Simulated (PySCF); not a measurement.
# C₄H₁₀Se: a tour of settings

Which settings matter for C₄H₁₀Se (`CCC[Se]C`)?

The runs use PySCF 2.14.0, with density-fitted response routines of our own; the level of theory stands in each step. All values are computed, except where a source is named. Atoms count from 0, in the outputs and in this text.

## (1) Starting geometry

15 atoms, charge 0, multiplicity 1; geometry from: GFN2-xTB.

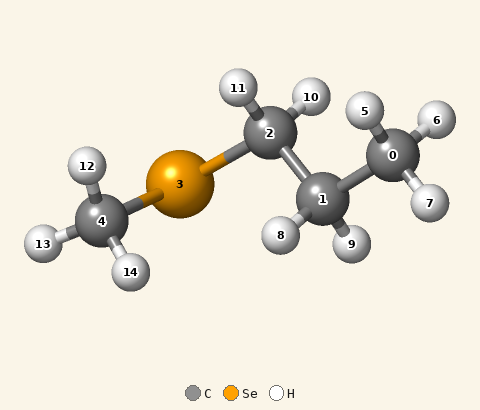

The starting geometry (carbon grey, selenium orange, hydrogen white), atoms numbered.

## (2) Shielding tensors: PBE0/pcSseg-1

The job: settings as JSON, then the geometry in Å.

```
{"job": {"kind": "nmr", "xc": "PBE0", "basis": "pcSseg-1"}, "charge": 0, "multiplicity": 1}
C     -2.166270     0.533784     0.264603
C     -0.900286     0.066412    -0.444162
C     -0.077876    -0.837765     0.457313
Se     1.555763    -1.528312    -0.403322
C      2.583528     0.133662    -0.432801
H     -1.917535     1.088453     1.167436
H     -2.784283    -0.316822     0.544643
H     -2.747308     1.182299    -0.386807
H     -0.307977     0.936539    -0.735878
H     -1.166672    -0.477089    -1.353290
H     -0.647513    -1.724640     0.740709
H      0.239313    -0.318571     1.364372
H      2.624839     0.544726     0.573057
H      3.583977    -0.114341    -0.775262
H      2.123886     0.839653    -1.119489
```

Level: GIAO PBE0/pcSseg-1 NMR shielding, non-relativistic, gas phase.

Started as:

```bash
> OMP_NUM_THREADS=1 python probes_run.py task.json out
```

The driver reads the jobs from task.json and runs them one after another.

What it wrote:

```text
coarse grid: 52776 points
cycle   1  E = -2559.1986300921  dE = -8.138e-01  |g| = 7.244e-01  |ddm| = 3.366e+00
cycle   2  E = -2559.1974522923  dE =  1.178e-03  |g| = 5.180e-01  |ddm| = 5.933e-01
cycle   3  E = -2559.2328989612  dE = -3.545e-02  |g| = 1.443e-01  |ddm| = 4.359e-01
cycle   4  E = -2559.2377824988  dE = -4.884e-03  |g| = 2.950e-02  |ddm| = 1.775e-01
cycle   5  E = -2559.2380235398  dE = -2.410e-04  |g| = 8.229e-03  |ddm| = 3.769e-02
cycle   6  E = -2559.2380396521  dE = -1.611e-05  |g| = 1.096e-03  |ddm| = 6.755e-03
cycle   7  E = -2559.2380398877  dE = -2.356e-07  |g| = 5.800e-04  |ddm| = 1.555e-03
final grid: 111632 points
cycle   8  E = -2559.2379642976  dE = -1.807e-08  |g| = 8.119e-04  |ddm| = 2.344e-03
cycle   9  E = -2559.2379640916  dE =  2.060e-07  |g| = 1.184e-03  |ddm| = 1.759e-03
cycle  10  E = -2559.2379644779  dE = -3.863e-07  |g| = 4.950e-05  |ddm| = 1.061e-03
cycle  11  E = -2559.2379644785  dE = -5.552e-10  |g| = 9.299e-06  |ddm| = 4.349e-05
converged SCF energy = -2559.2379644785

GIAO shielding tensors (ppm)
atom      isotropic    diamagn.    paramagn.     s11        s22        s33       span
  0 C      169.263     246.251     -76.988    157.161    162.411    188.216     31.055
  1 C      157.789     247.815     -90.026    135.315    164.509    173.542     38.226
  2 C      147.096     248.045    -100.949    129.932    143.178    168.176     38.244
  3 Se    1640.195    2997.656   -1357.460   1371.855   1463.495   2085.236    713.380
  4 C      172.829     247.979     -75.150    153.756    174.688    190.043     36.287
  5 H       30.860      29.822       1.038     26.470     29.226     36.884     10.414
  6 H       30.739      29.098       1.641     26.523     28.871     36.823     10.299
  7 H       30.367      28.339       2.027     25.572     27.521     38.007     12.435
  8 H       29.965      32.596      -2.631     23.887     32.526     33.483      9.596
  9 H       30.153      31.252      -1.099     24.610     31.010     34.839     10.229
 10 H       29.577      31.131      -1.554     23.266     29.258     36.207     12.941
 11 H       29.351      31.927      -2.576     23.037     29.900     35.115     12.079
 12 H       29.919      29.927      -0.008     24.353     27.200     38.204     13.851
 13 H       30.025      28.181       1.844     24.288     26.574     39.214     14.926
 14 H       29.305      30.404      -1.100     22.876     27.933     37.105     14.228
```

It took 20 s on 1 thread of Arm Neoverse V2, shared host; peak memory 0.71 GiB.

Shifts follow as δ = σ(reference) − σ, with reference shieldings (ppm) from runs at the same level and on the same kind of geometry: 1H TMS 31.72, 13C TMS 186.9, 77Se Me2Se 1758. The references are single molecules in the gas phase. Atoms listed in one row are averaged.

```csv
atoms,environment,σ (ppm),δ (ppm)
C2,sp3 CH2 bonded to Se,147.1,39.8
C1,sp3 CH2,157.8,29.1
C0,methyl carbon,169.3,17.7
C4,methyl carbon bonded to Se,172.8,14.1
"H10, H11",hydrogen on an sp3 CH2 bonded to Se,29.46,2.25
"H12, H13, H14",hydrogen on a methyl carbon bonded to Se,29.75,1.97
"H8, H9",hydrogen on an sp3 CH2,30.06,1.66
"H5, H6, H7",hydrogen on a methyl carbon,30.66,1.06
Se3,selenium bonded to 2 C,1640,118
```

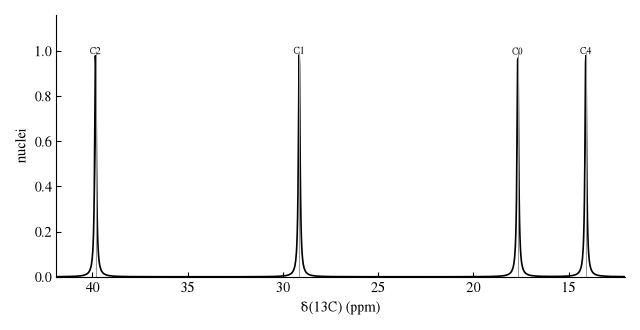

13C lines at the computed shifts, without couplings. Lines are broadened to a width of 0.10 ppm (Lorentzian).

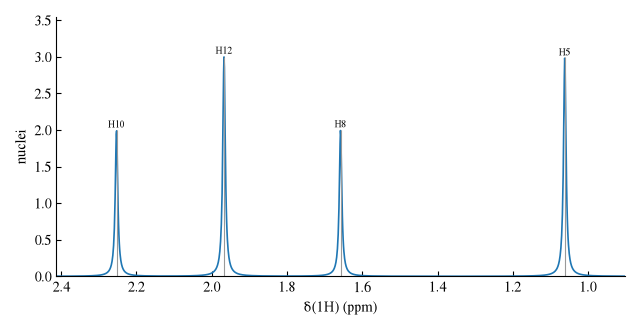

1H lines at the computed shifts, without couplings. Lines are broadened to a width of 0.01 ppm (Lorentzian).

Charges from the same density, by scheme (e):

```csv
atoms,Mulliken,IAO,Hirshfeld,ESP fit
C0,-0.27,-0.42,-0.12,-0.39
C1,-0.25,-0.25,-0.07,0.53
C2,-0.31,-0.36,-0.08,-0.41
Se3,-0.14,0.11,0.02,-0.13
C4,-0.35,-0.54,-0.14,-0.65
```

ESP fit charges:

C0 -0.39; C1 0.53; C2 -0.41; Se3 -0.13; C4 -0.65; H5 0.08; H6 0.08; H7 0.07; H8 -0.07; H9 -0.09; H10 0.18; H11 0.13; H12 0.21; H13 0.26; H14 0.20

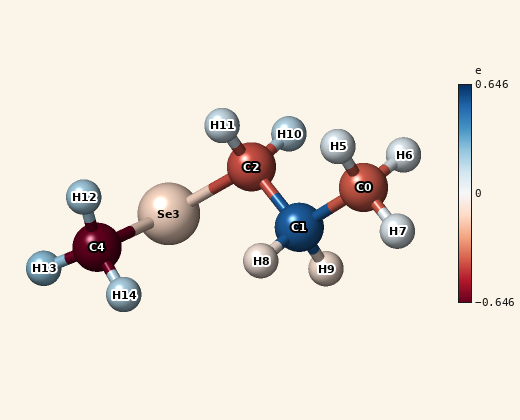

ESP fit charges, as colours on the atoms.

Mayer bond orders: C0–C1 1.05, C1–C2 0.99, C2–Se3 1.04, Se3–C4 1.02.

The fields below are evaluated on a grid from the run's orbitals.

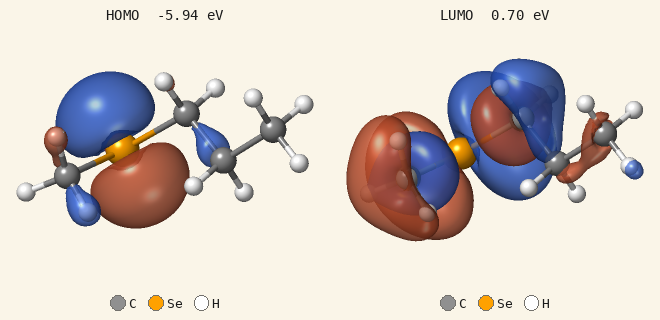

PBE0/pcSseg-1 orbitals near the gap, drawn at the value that encloses 70 % of each; the two colours are the two signs.

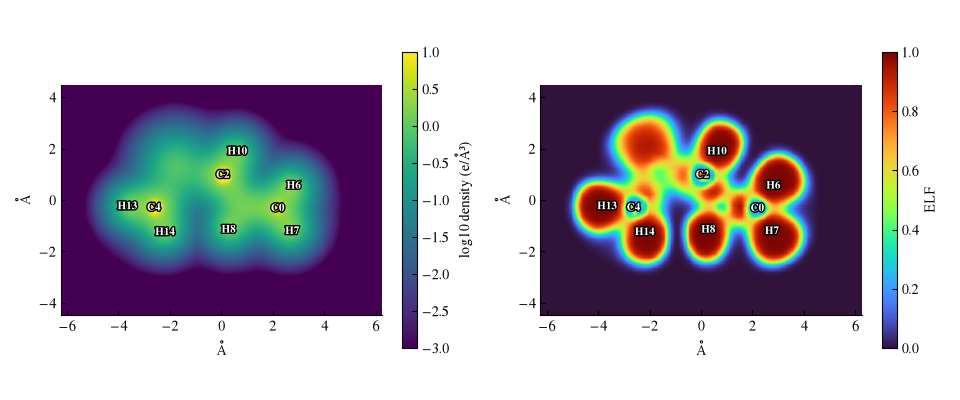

Density (left) and ELF (right) in a plane through or near 9 of the atoms.

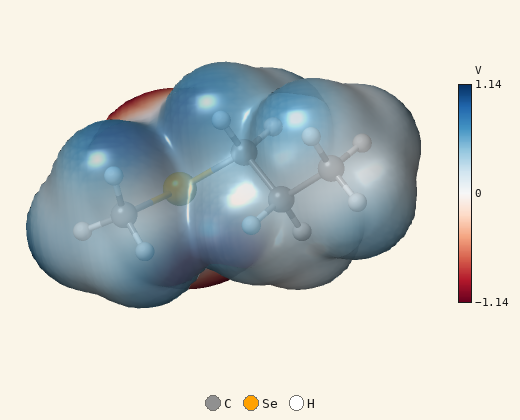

Electrostatic potential on the surface of density 0.002 e/bohr³; red is low, blue high. It runs from -1.14 V near Se3 to 0.78 V near H13.

## (3) Excited states and response: PBE0/def2-SVPD

The job, as its differences from that of step 2:

```diff
@@ -1,2 +1,2 @@
-{"job": {"kind": "nmr", "xc": "PBE0", "basis": "pcSseg-1"}, "charge": 0, "multiplicity": 1}
+{"job": {"kind": "uv", "xc": "PBE0", "basis": "def2-SVPD", "nstates": 6, "ntriplets": 2}, "charge": 0, "multiplicity": 1}
 C     -2.166270     0.533784     0.264603
```

Level: TDDFT PBE0/def2-SVPD, vertical, gas phase, core orbitals frozen in the response.

What it wrote:

```text
coarse grid: 52776 points
cycle   1  E = -2559.0904660919  dE = -7.379e-01  |g| = 3.266e-01  |ddm| = 4.710e+00
cycle   2  E = -2559.0904650167  dE =  1.075e-06  |g| = 3.339e-01  |ddm| = 9.373e-01
cycle   3  E = -2559.1188790932  dE = -2.841e-02  |g| = 4.584e-02  |ddm| = 4.263e-01
cycle   4  E = -2559.1194526009  dE = -5.735e-04  |g| = 1.799e-02  |ddm| = 1.059e-01
cycle   5  E = -2559.1195391233  dE = -8.652e-05  |g| = 5.671e-03  |ddm| = 3.201e-02
cycle   6  E = -2559.1195448149  dE = -5.692e-06  |g| = 1.160e-03  |ddm| = 8.058e-03
final grid: 111632 points
cycle   7  E = -2559.1194556458  dE =  3.164e-09  |g| = 1.518e-03  |ddm| = 1.243e-02
cycle   8  E = -2559.1194550586  dE =  5.872e-07  |g| = 2.118e-03  |ddm| = 5.124e-03
cycle   9  E = -2559.1194562643  dE = -1.206e-06  |g| = 1.578e-04  |ddm| = 2.882e-03
cycle  10  E = -2559.1194562709  dE = -6.625e-09  |g| = 2.174e-05  |ddm| = 2.533e-04
cycle  11  E = -2559.1194562710  dE = -8.731e-11  |g| = 5.847e-06  |ddm| = 4.350e-05
converged SCF energy = -2559.1194562710

Static polarisability (au): isotropic 80.219, principal 68.445 76.216 95.995

Singlet excitations
state   eV       nm        f      main configurations
  1   4.7090    263.3   0.00010   H->L 0.95
  2   5.5042    225.3   0.00798   H->L+1 0.64, H->L+2 0.34
  3   5.5595    223.0   0.03777   H->L+2 0.65, H->L+1 0.33
  4   6.1734    200.8   0.02591   H->L+3 0.94
  5   6.3833    194.2   0.00796   H->L+4 0.72, H->L+6 0.12
  6   6.6354    186.9   0.01614   H->L+5 0.83, H->L+6 0.11

Triplet excitations (Tamm-Dancoff, eV): 4.2599 4.9362
```

Run time: 27 s. Hardware: 1 thread of Arm Neoverse V2, shared host; peak memory 0.8 GiB.

The orbitals next to the gap, with their largest atomic shares:

```csv
orbital,eV,atoms
HOMO−3,-9.66,"C1 24 %, C0 17 %, H9 14 %"
HOMO−2,-9.39,"C2 18 %, Se3 16 %, C4 16 %"
HOMO−1,-8.29,"Se3 53 %, C2 17 %, C4 10 %"
HOMO,-5.96,"Se3 73 %, C4 10 %, C2 8 %"
LUMO,0.20,"Se3 62 %, C4 10 %, C2 7 %"
LUMO+1,0.57,"Se3 34 %, C0 11 %, C4 7 %"
LUMO+2,0.83,"Se3 57 %, C4 11 %, C2 10 %"
```

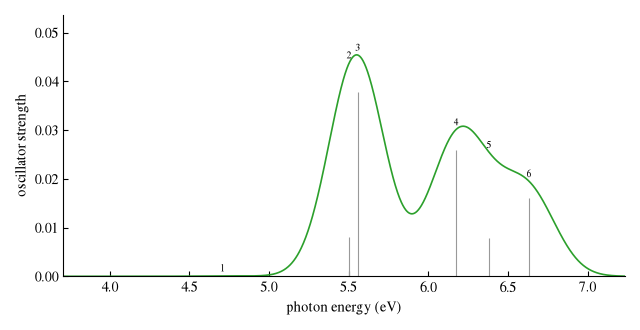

Absorption spectrum from the 6 singlet states computed; above the last one it falls off for lack of states. Lines are broadened to a width of 0.40 eV (Gaussian).

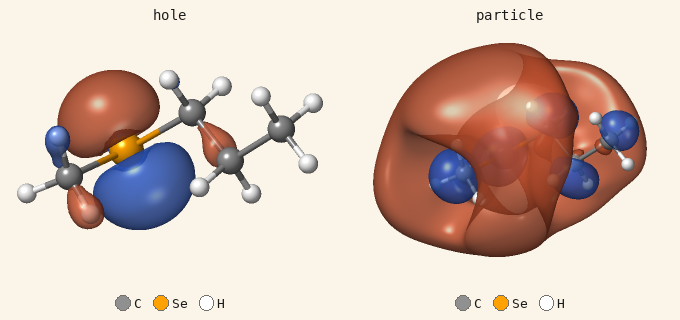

Leading natural transition orbitals of singlet state 3: the electron leaves the hole (left) for the particle orbital (right).

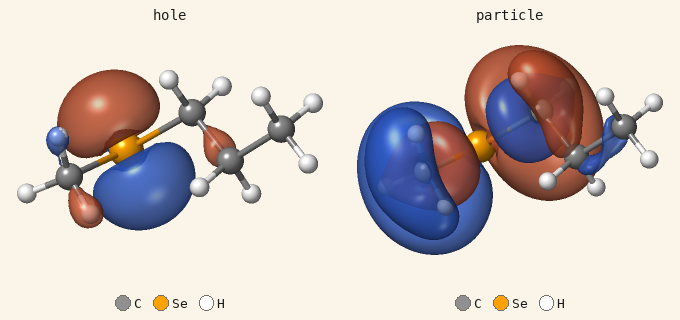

Leading natural transition orbitals of singlet state 1: the electron leaves the hole (left) for the particle orbital (right).

Ground-state properties from the same run:

```csv
property,computed
dipole moment (D),1.74
polarisability (Å³),11.89
HOMO–LUMO gap (eV),6.17
−ε(HOMO) (eV),5.96
```

(Part 1 of 2 ends here.)
